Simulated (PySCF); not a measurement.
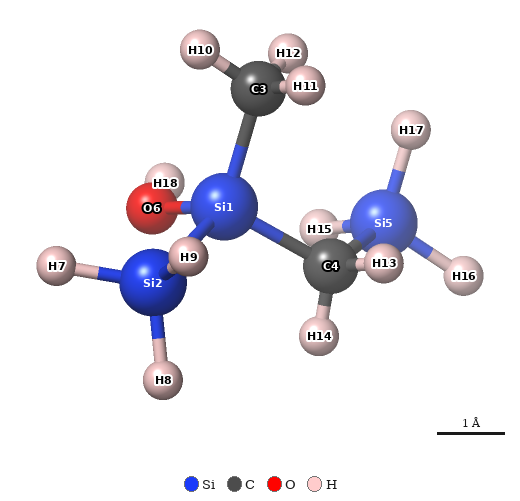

**Figure 1.** The structure as given in the input (ball-and-stick view, seen at a tilt; atoms are numbered from 1 in the order of the input). Bond lengths as drawn: C–H 1.07 to 1.11 Å, C–Si 1.89 to 1.93 Å, H–O 0.96 Å, H–Si 1.47 to 1.49 Å, O–Si 1.62 Å and Si–Si 2.30 Å.

**Run report: C2H12OSi3, geometry relaxation**

System: C2H12OSi3, SMILES C[Si](O)([SiH3])C[SiH3].
Method: PBE0-D3(BJ)/def2-SVP geometry optimisation, gas phase (PySCF 2.14.0).

The input:
```
{"job": {"xc": "PBE0", "basis": "def2-SVP", "d3": "d3bj", "grid": 2, "kind": "geom", "shake": 0.01}, "charge": 0, "multiplicity": 1}
Si     0.616033    -0.211575    -0.086746
Si     2.521362     0.887094    -0.754754
C      0.541559    -0.654542     1.752293
C     -0.973883     0.807745    -0.450290
Si    -2.651777    -0.134220    -0.280306
O      0.614901    -1.537686    -1.012309
H      3.648741    -0.007976    -1.075827
H      2.346914     1.745028    -1.940897
H      3.028638     1.793866     0.316460
H      1.417640    -1.266731     2.033525
H      0.579230     0.227045     2.401727
H     -0.325646    -1.213200     2.029831
H     -1.059318     1.689981     0.194106
H     -0.964042     1.197621    -1.457518
H     -2.669623    -1.301774    -1.167522
H     -3.772143     0.762172    -0.610247
H     -2.825816    -0.594000     1.103387
H     -0.091542    -2.183208    -0.968998
```

The first line tells a small driver script what to run in PySCF; the rest is the geometry in Å.

Machine: 1 CPU thread, shared host.

Launch command:
```bash
OMP_NUM_THREADS=1 python <driver script> task.json out
```

Log:
```
step   0  E = -1026.25495935  max force = 0.030216
step   1  E = -1026.26326810  max force = 0.008314
step   2  E = -1026.26381355  max force = 0.002595
step   3  E = -1026.26393988  max force = 0.000690
step   4  E = -1026.26399124  max force = 0.001078
step   5  E = -1026.26408236  max force = 0.001742
step   6  E = -1026.26415551  max force = 0.001590
step   7  E = -1026.26423842  max force = 0.001520
step   8  E = -1026.26430702  max force = 0.000836
step   9  E = -1026.26435995  max force = 0.000770
step  10  E = -1026.26438294  max force = 0.000626
step  11  E = -1026.26439402  max force = 0.000468
step  12  E = -1026.26439945  max force = 0.000192
optimisation converged
```

Trajectory as extended XYZ (Å, eV, eV/Å), 6 of the 13 frames kept, from step=0 to step=12:
```
18
Properties=species:S:1:pos:R:3:forces:R:3 step=0 energy=-27925.81985
Si    0.6160   -0.2116   -0.0867   -1.4939   1.3634   1.3211
Si    2.5214    0.8871   -0.7548    0.5366   0.4574   0.2600
C     0.5416   -0.6545    1.7523    1.5309   0.4148  -0.3083
C    -0.9739    0.8077   -0.4503   -0.3814  -0.8563   0.5749
Si   -2.6518   -0.1342   -0.2803    1.2497   0.7699   0.0452
O     0.6149   -1.5377   -1.0123    0.2003  -1.5538  -1.1524
H     3.6487   -0.0080   -1.0758    0.2149  -0.4168  -0.0315
H     2.3469    1.7450   -1.9409   -0.2671   0.1990  -0.3774
H     3.0286    1.7939    0.3165   -0.0391   0.0954   0.1743
H     1.4176   -1.2667    2.0335   -0.0445   0.0053  -0.0731
H     0.5792    0.2271    2.4017   -0.0462   0.2829   0.0092
H    -0.3256   -1.2132    2.0298   -1.0928  -0.6160   0.1089
H    -1.0593    1.6900    0.1941    0.1134   0.1725   0.3128
H    -0.9640    1.1976   -1.4575    0.1437   0.2247  -0.8658
H    -2.6696   -1.3018   -1.1675   -0.0547  -0.4721  -0.3559
H    -3.7721    0.7622   -0.6102   -0.3388   0.2090  -0.1546
H    -2.8258   -0.5940    1.1034   -0.0979  -0.2230   0.4774
H    -0.0915   -2.1832   -0.9690   -0.1332  -0.0562   0.0353
18
Properties=species:S:1:pos:R:3:forces:R:3 step=2 energy=-27926.06079
Si    0.5467   -0.2144   -0.1438    0.1216  -0.0013   0.0701
Si    2.4504    0.9928   -0.8018   -0.0343  -0.0322  -0.0518
C     0.7156   -0.7134    1.6590   -0.1335  -0.0180   0.0410
C    -1.0179    0.8043   -0.3893   -0.1114   0.0258   0.0033
Si   -2.6266   -0.1321   -0.1216   -0.0058   0.0134  -0.0181
O     0.5194   -1.5608   -1.1413    0.0356   0.0050  -0.0539
H     3.5886    0.0623   -1.0809    0.0163   0.0211   0.0040
H     2.1863    1.8152   -2.0257    0.0123  -0.0196  -0.0063
H     2.8704    1.9283    0.2908   -0.0131   0.0090   0.0114
H     1.6247   -1.3124    1.8194    0.0161   0.0048  -0.0163
H     0.7688    0.1740    2.3103    0.0161   0.0012  -0.0145
H    -0.1484   -1.3144    1.9911    0.0296   0.0046  -0.0062
H    -1.0089    1.6775    0.2866    0.0376  -0.0143   0.0185
H    -1.0253    1.2009   -1.4194    0.0152  -0.0135  -0.0076
H    -2.6754   -1.3461   -0.9996    0.0123  -0.0004  -0.0004
H    -3.8180    0.7132   -0.4410    0.0004  -0.0102   0.0070
H    -2.7441   -0.6029    1.2934    0.0069   0.0103   0.0078
H    -0.2274   -2.1612   -1.0563   -0.0219   0.0143   0.0120
18
Properties=species:S:1:pos:R:3:forces:R:3 step=5 energy=-27926.06810
Si    0.5630   -0.2252   -0.1375   -0.0589  -0.0146  -0.0507
Si    2.4463    0.9986   -0.8066    0.0202   0.0222   0.0304
C     0.6741   -0.7414    1.6643    0.0896  -0.0042  -0.0295
C    -1.0014    0.8042   -0.3931    0.0681  -0.0094   0.0189
Si   -2.6077   -0.1240   -0.1037   -0.0069   0.0000   0.0095
O     0.5502   -1.5544   -1.1627   -0.0297   0.0062   0.0371
H     3.6450    0.1241   -0.9960   -0.0008  -0.0080   0.0161
H     2.1801    1.7236   -2.0892   -0.0045  -0.0055  -0.0062
H     2.7793    2.0221    0.2379   -0.0021   0.0098  -0.0159
H     1.5836   -1.3365    1.8413   -0.0129  -0.0027   0.0045
H     0.7156    0.1439    2.3187   -0.0193  -0.0009   0.0100
H    -0.1941   -1.3480    1.9671   -0.0180  -0.0021   0.0085
H    -0.9645    1.6753    0.2849   -0.0201   0.0074  -0.0104
H    -0.9985    1.1941   -1.4255   -0.0149   0.0054   0.0031
H    -2.6449   -1.3598   -0.9524   -0.0022  -0.0029   0.0042
H    -3.8097    0.7001   -0.4358    0.0023   0.0011  -0.0117
H    -2.7164   -0.5577    1.3241   -0.0018  -0.0006  -0.0031
H    -0.2213   -2.1279   -1.1063    0.0120  -0.0012  -0.0150
18
Properties=species:S:1:pos:R:3:forces:R:3 step=7 energy=-27926.07235
Si    0.5712   -0.2361   -0.1345   -0.0067  -0.0184  -0.0782
Si    2.4391    1.0165   -0.7901    0.0047   0.0066   0.0005
C     0.6629   -0.7813    1.6590    0.0225   0.0235  -0.0034
C    -0.9854    0.8039   -0.3977    0.0590  -0.0331   0.0472
Si   -2.5952   -0.1101   -0.0848   -0.0291  -0.0010  -0.0108
O     0.5713   -1.5508   -1.1802   -0.0397   0.0420   0.0513
H     3.6953    0.2052   -0.8241    0.0002  -0.0058   0.0103
H     2.1994    1.5861   -2.1543    0.0186   0.0024   0.0004
H     2.6510    2.1623    0.1537   -0.0060  -0.0008  -0.0023
H     1.5714   -1.3733    1.8466    0.0046  -0.0102  -0.0132
H     0.6825    0.0937    2.3285   -0.0124  -0.0039   0.0073
H    -0.2082   -1.3974    1.9350   -0.0029  -0.0028   0.0109
H    -0.9367    1.6842    0.2675   -0.0240   0.0037  -0.0114
H    -0.9813    1.1789   -1.4355   -0.0160   0.0003  -0.0001
H    -2.6197   -1.3855   -0.8748    0.0016   0.0012   0.0062
H    -3.7941    0.6931   -0.4756    0.0067   0.0002  -0.0068
H    -2.7257   -0.4773    1.3593    0.0051   0.0037  -0.0009
H    -0.2189   -2.1012   -1.1683    0.0139  -0.0077  -0.0071
18
Properties=species:S:1:pos:R:3:forces:R:3 step=10 energy=-27926.07628
Si    0.5655   -0.2271   -0.1504    0.0115   0.0151   0.0193
Si    2.4479    1.0246   -0.7703   -0.0078  -0.0065  -0.0103
C     0.6762   -0.7878    1.6377   -0.0230  -0.0035   0.0109
C    -0.9963    0.8016   -0.4018   -0.0318   0.0071  -0.0130
Si   -2.6039   -0.1136   -0.0715    0.0104  -0.0023   0.0014
O     0.5586   -1.5361   -1.1975    0.0101  -0.0090  -0.0322
H     3.7143    0.2371   -0.6470   -0.0005  -0.0008   0.0021
H     2.3153    1.5020   -2.1831    0.0066  -0.0008   0.0010
H     2.5664    2.2318    0.1109   -0.0024  -0.0010   0.0054
H     1.5904   -1.3777    1.8041    0.0028   0.0042   0.0021
H     0.6929    0.0750    2.3228    0.0094   0.0026  -0.0044
H    -0.1867   -1.4162    1.9147    0.0055   0.0017  -0.0033
H    -0.9602    1.6952    0.2457    0.0119  -0.0039   0.0064
H    -1.0097    1.1611   -1.4454    0.0046   0.0003   0.0001
H    -2.6073   -1.4244   -0.8016    0.0012  -0.0015  -0.0002
H    -3.7980    0.6638   -0.5230   -0.0022  -0.0014   0.0011
H    -2.7536   -0.4146    1.3856   -0.0027   0.0022   0.0008
H    -0.2330   -2.0837   -1.2001   -0.0036  -0.0023   0.0130
18
Properties=species:S:1:pos:R:3:forces:R:3 step=12 energy=-27926.07673
Si    0.5625   -0.2231   -0.1583   -0.0097  -0.0031   0.0051
Si    2.4514    1.0221   -0.7675    0.0039   0.0035   0.0057
C     0.6733   -0.7806    1.6313    0.0089  -0.0051  -0.0056
C    -1.0023    0.8028   -0.4076   -0.0015   0.0059  -0.0085
Si   -2.6043   -0.1183   -0.0687    0.0020  -0.0004   0.0021
O     0.5560   -1.5326   -1.2060    0.0009   0.0008  -0.0099
H     3.7127    0.2310   -0.6160   -0.0004  -0.0009   0.0005
H     2.3496    1.4945   -2.1840   -0.0034  -0.0009  -0.0011
H     2.5572    2.2308    0.1139    0.0014   0.0007  -0.0023
H     1.5887   -1.3694    1.7969   -0.0027   0.0012   0.0030
H     0.6939    0.0845    2.3133   -0.0022   0.0023   0.0000
H    -0.1883   -1.4086    1.9116   -0.0029   0.0019   0.0028
H    -0.9636    1.6959    0.2405    0.0032  -0.0013   0.0016
H    -1.0193    1.1619   -1.4513    0.0008   0.0005   0.0009
H    -2.6013   -1.4343   -0.7896    0.0001  -0.0009   0.0008
H    -3.8043    0.6487   -0.5227   -0.0006  -0.0011  -0.0016
H    -2.7505   -0.4094    1.3907   -0.0004   0.0005   0.0000
H    -0.2324   -2.0849   -1.1970    0.0025  -0.0036   0.0065
```

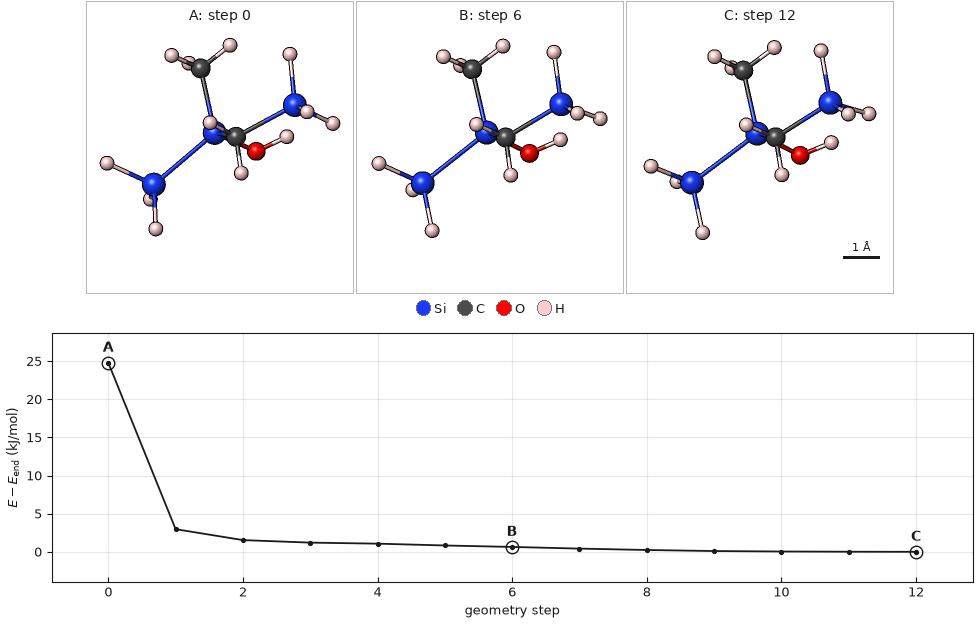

**Figure 2.** Frames of the relaxation (ball-and-stick view, seen at a tilt) above the curves, on which the letters mark them (steps are counted from 0).

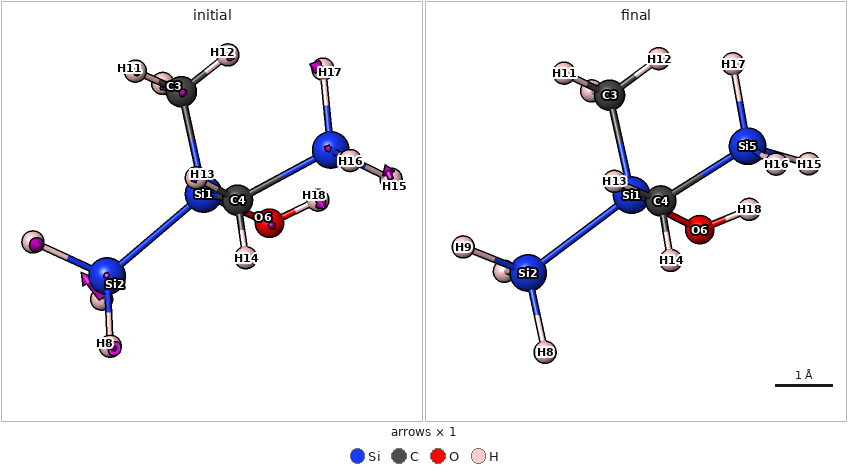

**Figure 3.** Before (left) and after (right) the relaxation, at one scale (ball-and-stick view, seen at a tilt). The pink arrows give the displacements, at true length. H7 moves most after the best rigid fit: 0.62 Å. By element the largest moves are H 0.62 Å, O 0.16 Å, C 0.15 Å, Si 0.15 Å. Among the contacts that change: Si1–O6 1.617 → 1.677 Å, C4–Si5 1.932 → 1.879 Å, Si1–Si2 2.299 → 2.343 Å, Si1–C4 1.923 → 1.888 Å. Among the angles that change: Si1–O6–H18 121.8° → 116.4°, Si2–Si1–C3 115.3° → 111.0°, C3–Si1–C4 106.0° → 109.6°. After 12 geometry steps the energy has fallen by 24.8 kJ/mol. The largest force component goes from 1.6 to 0.0099 eV/Å. (Atoms are counted from 1 in the order of the input.)

Summary:

| quantity | value |
| --- | --- |
| outcome | converged |
| total energy | −1026.264399 hartree |
| dipole moment | 1.60 D |
| point group | C1 |
| wall time | 6 min |
| peak memory | 0.79 GiB |

Hardware: one thread of Arm Neoverse V1. The machine was shared with other jobs.
